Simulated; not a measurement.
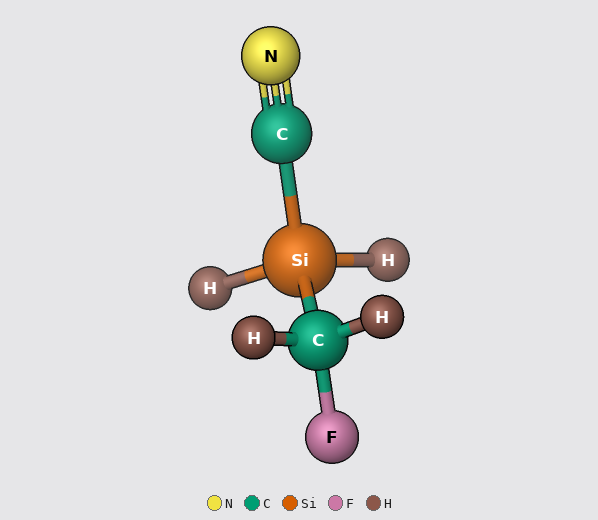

Starting geometry of the run.

Input file:

```yaml
crystal:
  periodic: [false, false, false]
  atoms:
    - {symbol: N, position_ang: [-2.207822, -1.181199, 1.563203]}
    - {symbol: C, position_ang: [-1.521091, -0.447473, 1.000267]}
    - {symbol: Si, position_ang: [-0.376966, 0.680768, 0.081886]}
    - {symbol: C, position_ang: [1.044011, -0.404496, -0.530751]}
    - {symbol: F, position_ang: [1.944643, 0.387060, -1.229960]}
    - {symbol: H, position_ang: [-1.135812, 1.276703, -1.038815]}
    - {symbol: H, position_ang: [0.091466, 1.715661, 1.028725]}
    - {symbol: H, position_ang: [0.681331, -1.194388, -1.195842]}
    - {symbol: H, position_ang: [1.568741, -0.879035, 0.304286]}
basis:
  gaussian: {orbitals: def2-SVP}
hamiltonian: {xc: {name: BLYP}, dispersion: d4}
md: {timestep: 0.5 fs, n_steps: 20, ensemble: nvt_nose_hoover, temperature: 500, initial_velocities: maxwell_boltzmann, seed: 237}
```

It was started with:

```sh
dft run in.yaml --threads 2 --pin off --events-out ev --progress --plain --max-ram 4352MiB
```

What the program printed (its end):

```
mean field -14213.46842734 eV, -522.3353304700 hartree, gradient 1.2e-5 eV, S^2 0.000000; 1 other end points of the search recorded, 0 dependent functions left out
the calculation of the forces begins
reference -14213.46872684 eV, -522.3353414763 hartree; 23, 23 occupied and 71, 71 virtual orbitals, 1064 factors
md step    20: t =    10.00 fs  T =   204.3 K  F+E_penalty+E_count = -14213.83566372 eV  E_kin = 0.184886 eV  conserved = -14213.65142782 eV  (29 SCF iters, 3 dispersion substeps)
Total energy: -14213.83596322 eV, -522.3488371642 hartree
Atom 0 at    -2.170346    -1.187057     1.548803 Å, force     0.129064     0.185813    -0.016437 eV/Å
Atom 1 at    -1.492662    -0.399570     0.997838 Å, force    -1.820961    -2.062064     1.117928 eV/Å
Atom 2 at    -0.439330     0.675735     0.095945 Å, force     1.836282     2.294243    -0.579139 eV/Å
Atom 3 at     1.063455    -0.383568    -0.545347 Å, force    -1.748920     1.131480    -1.300966 eV/Å
Atom 4 at     1.994204     0.348425    -1.237642 Å, force     0.612432     0.708436    -0.236594 eV/Å
Atom 5 at    -1.230495     1.379699    -0.990359 Å, force     0.280103    -0.202592     0.207846 eV/Å
Atom 6 at     0.005252     1.660009     1.201608 Å, force    -0.052471    -0.243279    -0.731564 eV/Å
Atom 7 at     0.646721    -1.122473    -1.234894 Å, force    -0.254203    -0.682770    -0.237703 eV/Å
Atom 8 at     1.496529    -0.868653     0.278033 Å, force     1.018674    -1.129266     1.776630 eV/Å
Dipole moment:     0.219698     0.134988    -0.219216 e Å
```

Self-consistency was reached.

Timing: the calculation behind this (9 atoms in its input) took 30 s (wall time) on 2 threads of Arm Neoverse V2. The host was shared with other jobs. The program was a development build.
